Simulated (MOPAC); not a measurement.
## Run report: Ge2NH7O2, geometry relaxation (part 1 of 3)

Ge2NH7O2, SMILES [OH][GeH2][NH][GeH2][OH], computed with PM6-DH2, closed shell, dispersion DH2, in an applied electric field, COSMO solvent dmf (MOPAC 23.2.5).

The geometry: force field.

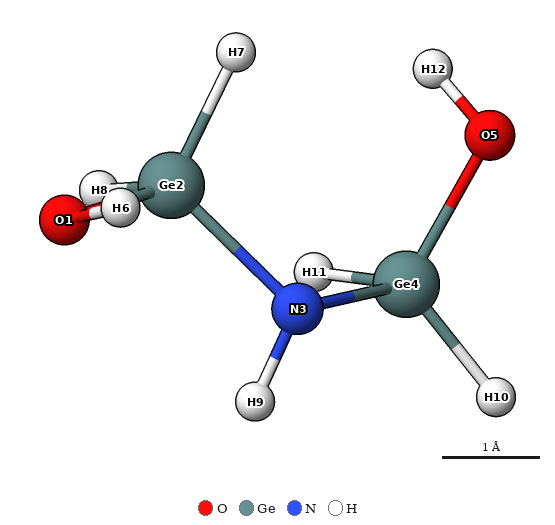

The input geometry (ball-and-stick view, seen at a tilt; atoms are numbered from 1 in the order of the input). Sticks mark near contacts. Bond lengths as drawn: Ge–H 1.50 to 1.55 Å, Ge–N 1.84 to 1.94 Å, Ge–O 1.77 to 1.79 Å, H–N 1.07 Å and H–O 0.95 to 1.04 Å.

Input file (mol.mop):
```
CYCLES=200 CHARGE=0 EPS=37.2 BFGS FIELD=(0,0,0.3) PM6-DH2 THREADS=1 AUX(PRECISION=6)
Ge2H7NO2

O  -2.63790 1 -0.81710 1  1.02280 1
Ge -1.28910 1 -0.39280 1 -0.03430 1
N   0.17930 1 -0.06590 1  1.01710 1
Ge  1.72900 1  0.21690 1 -0.12300 1
O   1.44730 1  1.74600 1 -1.01140 1
H  -2.81420 1  0.05630 1  1.56090 1
H  -1.57680 1  0.87230 1 -0.87450 1
H  -0.96780 1 -1.57150 1 -0.98270 1
H   0.41030 1 -0.93540 1  1.59250 1
H   2.96550 1  0.26380 1  0.73290 1
H   1.73900 1 -0.96170 1 -1.11370 1
H   0.89230 1  1.53400 1 -1.75240 1
```

File mol.xyz:
```
12
Ge2H7NO2
O     -2.637900    -0.817100     1.022800
Ge    -1.289100    -0.392800    -0.034300
N      0.179300    -0.065900     1.017100
Ge     1.729000     0.216900    -0.123000
O      1.447300     1.746000    -1.011400
H     -2.814200     0.056300     1.560900
H     -1.576800     0.872300    -0.874500
H     -0.967800    -1.571500    -0.982700
H      0.410300    -0.935400     1.592500
H      2.965500     0.263800     0.732900
H      1.739000    -0.961700    -1.113700
H      0.892300     1.534000    -1.752400
```

Hardware: 1 thread of Arm Neoverse N1, 98 GiB of memory available, shared host.

Run as:
```bash
obabel mol.xyz -omop -xk "CYCLES=200 CHARGE=0 EPS=37.2 BFGS FIELD=(0,0,0.3) PM6-DH2 THREADS=1 AUX(PRECISION=6)" -O mol.mop
mopac mol.mop
```

What the program printed:
```
MOPAC v23.2.5
PM6-DH2 CALCULATION RESULTS

 *  PM6-DH2    - CORRECT DISPERSION AND HYDROGEN BOND TERMS USING PM6-DH2
 *  FIELD      - AN EXTERNAL ELECTRIC FIELD IS TO BE USED
 *
 *
 *
 *                 CHARGE ON SYSTEM = 0
 *
 *
 *
 *  EPS=37.2   - USE COSMO IMPLICIT SOLVATION MODEL
 *  BFGS       - USE THE BFGS GEOMETRY OPTIMIZER
 *  THREADS=1  - MULTI-THREADING NOT USED
 *  CYCLES=    - DO A MAXIMUM OF 200 STEPS
 *  AUX        - OUTPUT AUXILIARY INFORMATION
CYCLES=200 CHARGE=0 EPS=37.2 BFGS FIELD=(0,0,0.3) PM6-DH2 THREADS=1 AUX(PRECISION=6)
 Ge2H7NO2

   ATOM   CHEMICAL          X               Y               Z
  NUMBER   SYMBOL      (ANGSTROMS)     (ANGSTROMS)     (ANGSTROMS)

     1       O         -2.63790000  *  -0.81710000  *   1.02280000  *
     2      Ge         -1.28910000  *  -0.39280000  *  -0.03430000  *
     3       N          0.17930000  *  -0.06590000  *   1.01710000  *
     4      Ge          1.72900000  *   0.21690000  *  -0.12300000  *
     5       O          1.44730000  *   1.74600000  *  -1.01140000  *
     6       H         -2.81420000  *   0.05630000  *   1.56090000  *
     7       H         -1.57680000  *   0.87230000  *  -0.87450000  *
     8       H         -0.96780000  *  -1.57150000  *  -0.98270000  *
     9       H          0.41030000  *  -0.93540000  *   1.59250000  *
    10       H          2.96550000  *   0.26380000  *   0.73290000  *
    11       H          1.73900000  *  -0.96170000  *  -1.11370000  *
    12       H          0.89230000  *   1.53400000  *  -1.75240000  *

          CARTESIAN COORDINATES

    NO.       ATOM           X           Y           Z

     1         O         -2.6379     -0.8171      1.0228
     2        Ge         -1.2891     -0.3928     -0.0343
     3         N          0.1793     -0.0659      1.0171
     4        Ge          1.7290      0.2169     -0.1230
     5         O          1.4473      1.7460     -1.0114
     6         H         -2.8142      0.0563      1.5609
     7         H         -1.5768      0.8723     -0.8745
     8         H         -0.9678     -1.5715     -0.9827
     9         H          0.4103     -0.9354      1.5925
    10         H          2.9655      0.2638      0.7329
    11         H          1.7390     -0.9617     -1.1137
    12         H          0.8923      1.5340     -1.7524

           Empirical Formula: H7 N O2 Ge2  =    12 atoms

      MOLECULAR POINT GROUP   :   C1

      RHF CALCULATION, NO. OF DOUBLY OCCUPIED LEVELS = 16

          Geometry optimization using BFGS

          THE ELECTRIC FIELD IS   0.00000   0.00000   0.30000 VOLTS/ANGSTROM

          *********************************************
          *                                           *
          *                 WARNING                   *
          *                                           *
          *********************************************

          Dispersion parameters missing for Germanium

          *********************************************
          *                                           *
          *              END OF WARNING               *
          *                                           *
          *********************************************

 CYCLE:     1 TIME:   0.020 TIME LEFT:  2.00D  GRAD.:    56.493 HEAT: -93.52131
 CYCLE:     2 TIME:   0.016 TIME LEFT:  2.00D  GRAD.:    48.086 HEAT: -95.53362
 CYCLE:     3 TIME:   0.008 TIME LEFT:  2.00D  GRAD.:    35.634 HEAT: -98.80584
 CYCLE:     4 TIME:   0.012 TIME LEFT:  2.00D  GRAD.:    28.594 HEAT: -101.2932
 CYCLE:     5 TIME:   0.012 TIME LEFT:  2.00D  GRAD.:    25.608 HEAT: -102.8136
 CYCLE:     6 TIME:   0.012 TIME LEFT:  2.00D  GRAD.:    17.774 HEAT: -104.0257
 CYCLE:     7 TIME:   0.008 TIME LEFT:  2.00D  GRAD.:    20.146 HEAT: -104.4485
 CYCLE:     8 TIME:   0.020 TIME LEFT:  2.00D  GRAD.:    18.754 HEAT: -105.1100
 CYCLE:     9 TIME:   0.016 TIME LEFT:  2.00D  GRAD.:    17.989 HEAT: -105.5226
 CYCLE:    10 TIME:   0.016 TIME LEFT:  2.00D  GRAD.:    22.601 HEAT: -106.1161
 CYCLE:    11 TIME:   0.012 TIME LEFT:  2.00D  GRAD.:    12.095 HEAT: -106.4995
 CYCLE:    12 TIME:   0.016 TIME LEFT:  2.00D  GRAD.:    15.712 HEAT: -107.0369
 CYCLE:    13 TIME:   0.016 TIME LEFT:  2.00D  GRAD.:    18.661 HEAT: -107.6247
 CYCLE:    14 TIME:   0.012 TIME LEFT:  2.00D  GRAD.:    15.501 HEAT: -108.1318
 CYCLE:    15 TIME:   0.012 TIME LEFT:  2.00D  GRAD.:    18.472 HEAT: -108.1935
 CYCLE:    16 TIME:   0.008 TIME LEFT:  2.00D  GRAD.:    11.376 HEAT: -108.6128
 CYCLE:    17 TIME:   0.020 TIME LEFT:  2.00D  GRAD.:    16.496 HEAT: -109.0612
 CYCLE:    18 TIME:   0.016 TIME LEFT:  2.00D  GRAD.:    33.900 HEAT: -109.4431
 CYCLE:    19 TIME:   0.016 TIME LEFT:  2.00D  GRAD.:    12.835 HEAT: -109.4836
 CYCLE:    20 TIME:   0.016 TIME LEFT:  2.00D  GRAD.:     7.817 HEAT: -109.5328
 CYCLE:    21 TIME:   0.012 TIME LEFT:  2.00D  GRAD.:     6.904 HEAT: -109.6484
 CYCLE:    22 TIME:   0.008 TIME LEFT:  2.00D  GRAD.:     7.693 HEAT: -109.7118
 CYCLE:    23 TIME:   0.016 TIME LEFT:  2.00D  GRAD.:    21.911 HEAT: -109.8925
 CYCLE:    24 TIME:   0.023 TIME LEFT:  2.00D  GRAD.:    11.018 HEAT: -109.9145
 CYCLE:    25 TIME:   0.016 TIME LEFT:  2.00D  GRAD.:    12.235 HEAT: -110.1202
 CYCLE:    26 TIME:   0.016 TIME LEFT:  2.00D  GRAD.:     9.866 HEAT: -110.1748

                    NO POINT LOWER IN ENERGY THAN THE STARTING POINT
                    COULD BE FOUND IN THE LINE MINIMIZATION
 CYCLE:    27 TIME:   0.062 TIME LEFT:  2.00D  GRAD.:     9.915 HEAT: -110.1748
 CYCLE:    28 TIME:   0.020 TIME LEFT:  2.00D  GRAD.:     9.952 HEAT: -110.3448
 CYCLE:    29 TIME:   0.016 TIME LEFT:  2.00D  GRAD.:     9.897 HEAT: -110.4115
 CYCLE:    30 TIME:   0.016 TIME LEFT:  2.00D  GRAD.:     9.480 HEAT: -110.4612
 CYCLE:    31 TIME:   0.012 TIME LEFT:  2.00D  GRAD.:    15.689 HEAT: -110.7137
 CYCLE:    32 TIME:   0.008 TIME LEFT:  2.00D  GRAD.:    11.239 HEAT: -110.8636
 CYCLE:    33 TIME:   0.012 TIME LEFT:  2.00D  GRAD.:    16.405 HEAT: -110.8958
 CYCLE:    34 TIME:   0.012 TIME LEFT:  2.00D  GRAD.:     8.342 HEAT: -111.0154
 CYCLE:    35 TIME:   0.012 TIME LEFT:  2.00D  GRAD.:    10.669 HEAT: -111.1390
 CYCLE:    36 TIME:   0.008 TIME LEFT:  2.00D  GRAD.:    12.258 HEAT: -111.2463
 CYCLE:    37 TIME:   0.012 TIME LEFT:  2.00D  GRAD.:    19.126 HEAT: -111.3635
 CYCLE:    38 TIME:   0.012 TIME LEFT:  2.00D  GRAD.:     9.560 HEAT: -111.5790
 CYCLE:    39 TIME:   0.012 TIME LEFT:  2.00D  GRAD.:     6.873 HEAT: -111.7557
 HEAT OF FORMATION TEST SATISFIED
                    HOWEVER, A COMPONENT OF GRADIENT IS LARGER THAN  1.00

 CYCLE:    40 TIME:   0.035 TIME LEFT:  2.00D  GRAD.:     6.820 HEAT: -111.7577
 CYCLE:    41 TIME:   0.012 TIME LEFT:  2.00D  GRAD.:     7.543 HEAT: -111.8578
 CYCLE:    42 TIME:   0.012 TIME LEFT:  2.00D  GRAD.:     6.150 HEAT: -111.9666
 TEST ON GRADIENT SATISFIED
                    HOWEVER, A COMPONENT OF GRADIENT IS LARGER THAN  1.00

 CYCLE:    43 TIME:   0.008 TIME LEFT:  2.00D  GRAD.:     5.146 HEAT: -112.0734
 CYCLE:    44 TIME:   0.016 TIME LEFT:  2.00D  GRAD.:     9.284 HEAT: -112.1915
 CYCLE:    45 TIME:   0.012 TIME LEFT:  2.00D  GRAD.:     6.324 HEAT: -112.2949
 TEST ON GRADIENT SATISFIED
                    HOWEVER, A COMPONENT OF GRADIENT IS LARGER THAN  1.00

 CYCLE:    46 TIME:   0.012 TIME LEFT:  2.00D  GRAD.:     4.728 HEAT: -112.4498
 TEST ON GRADIENT SATISFIED
                    HOWEVER, A COMPONENT OF GRADIENT IS LARGER THAN  1.00

 CYCLE:    47 TIME:   0.012 TIME LEFT:  2.00D  GRAD.:     5.328 HEAT: -112.5495
 CYCLE:    48 TIME:   0.012 TIME LEFT:  2.00D  GRAD.:     7.316 HEAT: -112.6329
 CYCLE:    49 TIME:   0.012 TIME LEFT:  2.00D  GRAD.:     6.868 HEAT: -112.7008
 CYCLE:    50 TIME:   0.023 TIME LEFT:  2.00D  GRAD.:     8.435 HEAT: -112.9151
 CYCLE:    51 TIME:   0.020 TIME LEFT:  2.00D  GRAD.:     6.800 HEAT: -113.0735
 TEST ON GRADIENT SATISFIED
                    HOWEVER, A COMPONENT OF GRADIENT IS LARGER THAN  1.00

 CYCLE:    52 TIME:   0.008 TIME LEFT:  2.00D  GRAD.:     5.918 HEAT: -113.1979
 TEST ON GRADIENT SATISFIED
                    HOWEVER, A COMPONENT OF GRADIENT IS LARGER THAN  1.00

 CYCLE:    53 TIME:   0.016 TIME LEFT:  2.00D  GRAD.:     5.518 HEAT: -113.2310
 TEST ON GRADIENT SATISFIED
                    HOWEVER, A COMPONENT OF GRADIENT IS LARGER THAN  1.00

 CYCLE:    54 TIME:   0.012 TIME LEFT:  2.00D  GRAD.:     3.713 HEAT: -113.2941
 CYCLE:    55 TIME:   0.012 TIME LEFT:  2.00D  GRAD.:     8.490 HEAT: -113.5471
 CYCLE:    56 TIME:   0.012 TIME LEFT:  2.00D  GRAD.:     9.502 HEAT: -113.7194
 CYCLE:    57 TIME:   0.012 TIME LEFT:  2.00D  GRAD.:    10.940 HEAT: -113.8337
 CYCLE:    58 TIME:   0.012 TIME LEFT:  2.00D  GRAD.:    11.100 HEAT: -114.2332
 CYCLE:    59 TIME:   0.012 TIME LEFT:  2.00D  GRAD.:    15.866 HEAT: -114.7933
 CYCLE:    60 TIME:   0.012 TIME LEFT:  2.00D  GRAD.:    17.094 HEAT: -115.0397
 CYCLE:    61 TIME:   0.016 TIME LEFT:  2.00D  GRAD.:    16.216 HEAT: -115.2068
 CYCLE:    62 TIME:   0.012 TIME LEFT:  2.00D  GRAD.:    29.068 HEAT: -115.2127
 CYCLE:    63 TIME:   0.012 TIME LEFT:  2.00D  GRAD.:    14.949 HEAT: -115.8607
 CYCLE:    64 TIME:   0.012 TIME LEFT:  2.00D  GRAD.:    17.932 HEAT: -116.0741
 CYCLE:    65 TIME:   0.012 TIME LEFT:  2.00D  GRAD.:    23.417 HEAT: -116.3191
 CYCLE:    66 TIME:   0.016 TIME LEFT:  2.00D  GRAD.:    18.701 HEAT: -116.7588
 CYCLE:    67 TIME:   0.012 TIME LEFT:  2.00D  GRAD.:    15.967 HEAT: -117.2427
 CYCLE:    68 TIME:   0.012 TIME LEFT:  2.00D  GRAD.:    12.053 HEAT: -117.4571
 CYCLE:    69 TIME:   0.008 TIME LEFT:  2.00D  GRAD.:    16.271 HEAT: -117.5119
 CYCLE:    70 TIME:   0.012 TIME LEFT:  2.00D  GRAD.:     9.334 HEAT: -117.6633
 TEST ON GRADIENT SATISFIED
                    HOWEVER, A COMPONENT OF GRADIENT IS LARGER THAN  1.00

 CYCLE:    71 TIME:   0.012 TIME LEFT:  2.00D  GRAD.:     5.872 HEAT: -117.7499
 CYCLE:    72 TIME:   0.012 TIME LEFT:  2.00D  GRAD.:     6.649 HEAT: -117.7994
 CYCLE:    73 TIME:   0.008 TIME LEFT:  2.00D  GRAD.:     7.455 HEAT: -117.8066
 CYCLE:    74 TIME:   0.020 TIME LEFT:  2.00D  GRAD.:     7.300 HEAT: -117.9230
 CYCLE:    75 TIME:   0.012 TIME LEFT:  2.00D  GRAD.:     6.404 HEAT: -117.9479
 TEST ON GRADIENT SATISFIED
                    HOWEVER, A COMPONENT OF GRADIENT IS LARGER THAN  1.00

 CYCLE:    76 TIME:   0.012 TIME LEFT:  2.00D  GRAD.:     5.785 HEAT: -117.9770
 TEST ON GRADIENT SATISFIED
                    HOWEVER, A COMPONENT OF GRADIENT IS LARGER THAN  1.00

 CYCLE:    77 TIME:   0.012 TIME LEFT:  2.00D  GRAD.:     5.240 HEAT: -118.0247
 TEST ON GRADIENT SATISFIED
                    HOWEVER, A COMPONENT OF GRADIENT IS LARGER THAN  1.00

 CYCLE:    78 TIME:   0.008 TIME LEFT:  2.00D  GRAD.:     3.128 HEAT: -118.0421
 TEST ON GRADIENT SATISFIED
                    HOWEVER, A COMPONENT OF GRADIENT IS LARGER THAN  1.00

           THERE HAVE BEEN 3 ATTEMPTS TO REDUCE THE GRADIENT.
           DURING THESE ATTEMPTS THE ENERGY DROPPED BY LESS THAN 0.3 KCAL/MOLE
           FURTHER CALCULATION IS NOT JUSTIFIED AT THIS TIME.
           TO CONTINUE, START AGAIN WITH THE WORD "PRECISE"

 -------------------------------------------------------------------------------
 CYCLES=200 CHARGE=0 EPS=37.2 BFGS FIELD=(0,0,0.3) PM6-DH2 THREADS=1 AUX(PRECISION=6)
 Ge2H7NO2

     GRADIENT TEST NOT PASSED, BUT FURTHER WORK NOT JUSTIFIED
     SCF FIELD WAS ACHIEVED

                              PM6-DH2 CALCULATION

          FINAL HEAT OF FORMATION =       -118.06201 KCAL/MOL =    -493.97144 KJ/MOL
          VAN DER WAALS AREA      =        147.49 SQUARE ANGSTROMS

          DIELECTRIC ENERGY       =         -0.85882 EV
          COSMO AREA              =        147.49 SQUARE ANGSTROMS
          COSMO VOLUME            =        146.18 CUBIC ANGSTROMS

          GRADIENT NORM           =          2.41084          =       0.69595 PER ATOM
          IONIZATION POTENTIAL    =          9.692962 EV
          HOMO LUMO ENERGIES (EV) =         -9.693  0.613
          NO. OF FILLED LEVELS    =         16
          MOLECULAR WEIGHT        =        198.2408         POINT GROUP:  C1

          MOLECULAR DIMENSIONS (Angstroms)

            Atom       Atom       Distance
            H    10    H     8     5.38029
            H     9    H     6     3.33364
            O     1    H    11     2.72488

          SCF CALCULATIONS        =        126

          WALL-CLOCK TIME         =      1.121 SECONDS
          COMPUTATION TIME        =      1.117 SECONDS

       FINAL  POINT  AND  DERIVATIVES

   PARAMETER     ATOM    TYPE            VALUE        GRADIENT
      1          1  O    CARTESIAN X    -2.114769     -0.319041  KCAL/ANGSTROM
      2          1  O    CARTESIAN Y     0.782328      0.038228  KCAL/ANGSTROM
      3          1  O    CARTESIAN Z     0.946092      0.065227  KCAL/ANGSTROM
      4          2 Ge    CARTESIAN X    -1.480476     -0.289652  KCAL/ANGSTROM
      5          2 Ge    CARTESIAN Y    -0.632148      0.215896  KCAL/ANGSTROM
      6          2 Ge    CARTESIAN Z    -0.078960      0.008248  KCAL/ANGSTROM
      7          3  N    CARTESIAN X     0.243547      0.129653  KCAL/ANGSTROM
      8          3  N    CARTESIAN Y    -0.764527     -0.177419  KCAL/ANGSTROM
      9          3  N    CARTESIAN Z     0.441523     -1.067657  KCAL/ANGSTROM
     10          4 Ge    CARTESIAN X     1.662640      0.239349  KCAL/ANGSTROM
     11          4 Ge    CARTESIAN Y     0.128900     -0.100749  KCAL/ANGSTROM
     12          4 Ge    CARTESIAN Z    -0.234923      0.588473  KCAL/ANGSTROM
     13          5  O    CARTESIAN X     1.588086     -0.033499  KCAL/ANGSTROM
     14          5  O    CARTESIAN Y     1.751169     -0.269505  KCAL/ANGSTROM
     15          5  O    CARTESIAN Z     0.660586     -0.061715  KCAL/ANGSTROM
     16          6  H    CARTESIAN X    -1.896092      0.270292  KCAL/ANGSTROM
     17          6  H    CARTESIAN Y     1.666028      0.252710  KCAL/ANGSTROM
     18          6  H    CARTESIAN Z     0.716916     -0.574673  KCAL/ANGSTROM
     19          7  H    CARTESIAN X    -1.600209      0.085652  KCAL/ANGSTROM
     20          7  H    CARTESIAN Y    -0.184278      0.129699  KCAL/ANGSTROM
     21          7  H    CARTESIAN Z    -1.503882     -0.016473  KCAL/ANGSTROM
     22          8  H    CARTESIAN X    -2.285600     -0.223073  KCAL/ANGSTROM
     23          8  H    CARTESIAN Y    -1.732478     -0.501234  KCAL/ANGSTROM
     24          8  H    CARTESIAN Z     0.547168      0.219350  KCAL/ANGSTROM
     25          9  H    CARTESIAN X     0.375181      0.108908  KCAL/ANGSTROM
     26          9  H    CARTESIAN Y    -1.112249      0.261674  KCAL/ANGSTROM
     27          9  H    CARTESIAN Z     1.399757      1.390954  KCAL/ANGSTROM
     28         10  H    CARTESIAN X     2.926037      0.429144  KCAL/ANGSTROM
     29         10  H    CARTESIAN Y    -0.407699     -0.177637  KCAL/ANGSTROM
     30         10  H    CARTESIAN Z     0.370227      0.088716  KCAL/ANGSTROM
     31         11  H    CARTESIAN X     1.476350      0.037378  KCAL/ANGSTROM
     32         11  H    CARTESIAN Y     0.446070     -0.262065  KCAL/ANGSTROM
     33         11  H    CARTESIAN Z    -1.687567     -0.287460  KCAL/ANGSTROM
     34         12  H    CARTESIAN X     1.042893     -0.435124  KCAL/ANGSTROM
     35         12  H    CARTESIAN Y     2.451131      0.590407  KCAL/ANGSTROM
     36         12  H    CARTESIAN Z     0.348596     -0.352989  KCAL/ANGSTROM

   ATOM   CHEMICAL          X               Y               Z
  NUMBER   SYMBOL      (ANGSTROMS)     (ANGSTROMS)     (ANGSTROMS)

     1       O         -2.11476890  *   0.78232783  *   0.94609167  *
     2      Ge         -1.48047572  *  -0.63214782  *  -0.07895960  *
     3       N          0.24354654  *  -0.76452654  *   0.44152253  *
     4      Ge          1.66263953  *   0.12889958  *  -0.23492287  *
     5       O          1.58808559  *   1.75116926  *   0.66058644  *
     6       H         -1.89609220  *   1.66602802  *   0.71691631  *
     7       H         -1.60020873  *  -0.18427838  *  -1.50388220  *
     8       H         -2.28559975  *  -1.73247768  *   0.54716831  *
     9       H          0.37518063  *  -1.11224931  *   1.39975735  *
    10       H          2.92603701  *  -0.40769930  *   0.37022723  *
    11       H          1.47634986  *   0.44606977  *  -1.68756708  *
    12       H          1.04289334  *   2.45113058  *   0.34859607  *

                             CARTESIAN COORDINATES

   1    O       -2.114768901     0.782327828     0.946091669
   2   Ge       -1.480475724    -0.632147820    -0.078959597
   3    N        0.243546540    -0.764526540     0.441522533
   4   Ge        1.662639533     0.128899581    -0.234922865
   5    O        1.588085590     1.751169256     0.660586436
   6    H       -1.896092200     1.666028024     0.716916305
   7    H       -1.600208732    -0.184278377    -1.503882203
   8    H       -2.285599745    -1.732477679     0.547168307
   9    H        0.375180633    -1.112249305     1.399757352
  10    H        2.926037006    -0.407699302     0.370227226
  11    H        1.476349859     0.446069768    -1.687567080
  12    H        1.042893344     2.451130579     0.348596070

           Empirical Formula: H7 N O2 Ge2  =    12 atoms

      MOLECULAR POINT GROUP   :   C1

                  EIGENVALUES
 -28.82026 -27.75556 -27.59191 -19.84446 -18.81008 -16.94113 -16.13619 -14.27562
 -13.41846 -13.04325 -12.64990 -12.09845 -11.08500 -10.94824 -10.82877  -9.69296
   0.61252   0.75021   1.32546   2.39594   3.13426   3.50312   3.53199   3.59140
   6.05397   6.22521   6.48653

              NET ATOMIC CHARGES AND DIPOLE CONTRIBUTIONS
```
